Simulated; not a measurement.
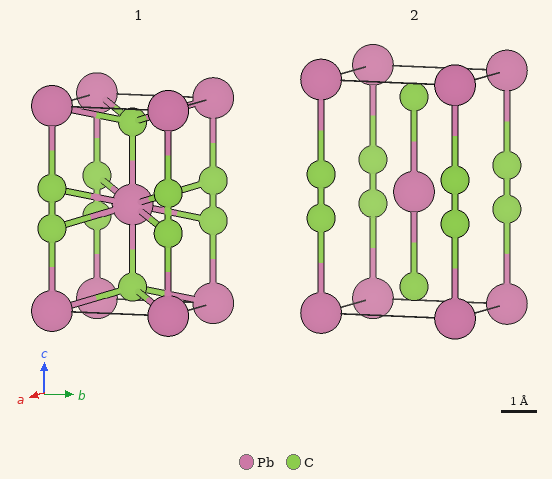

Two geometries of a crystal of PbC₂ (a generated structure, set up in I4/mmm) (coarse preliminary run), drawn at one scale. One is the start of a relaxation, the other its converged end. A ball-and-stick model of the conventional cell (2 times the calculation's cell), seen slightly off an axis. Lengths and directions refer to the drawn axes.

Level of theory: DFT PBE, scalar-relativistic, plane waves, PAW. (plane-wave cutoff 420 eV; k-point mesh 8 × 8 × 8; occupations gaussian; smearing width 0.1 eV; no spin polarisation; cell and atoms relaxed; force threshold 0.05 eV/Å; at most 80 steps)

Q: Which geometry has the lower energy?

A: Structure 2 is the relaxed one. The largest moves relative to the cell, 0.027 Å, are those of C atoms. Pb stays in place. The drawn cell changes as follows: a = b 3.586 → 4.131 Å (+15.2 %), c 5.936 → 6.754 Å (+13.8 %); the volume changes by +51.0 %. Among the contacts that change: C–Pb 2.601 → 2.989 Å, C–Pb 2.387 → 2.743 Å, C–C 1.162 → 1.268 Å. The space group stays I4/mmm (No. 139). After 7 accepted moves (9 points after the start) the energy has fallen by 860 meV per atom. The largest force component goes from 8.6 to 0.041 eV/Å. Pressure: 64.08 GPa at the start and 0.07 GPa at the end. At 2 points the geometry stayed and the basis and grid were re-selected for the new cell (energy shift of 42.4 meV per atom at most each time).

Time and hardware: a run of the PBE cell relaxation behind this (3 atoms in its input) took 24 s (wall time) on one thread (processor not recorded). The program was a development build.
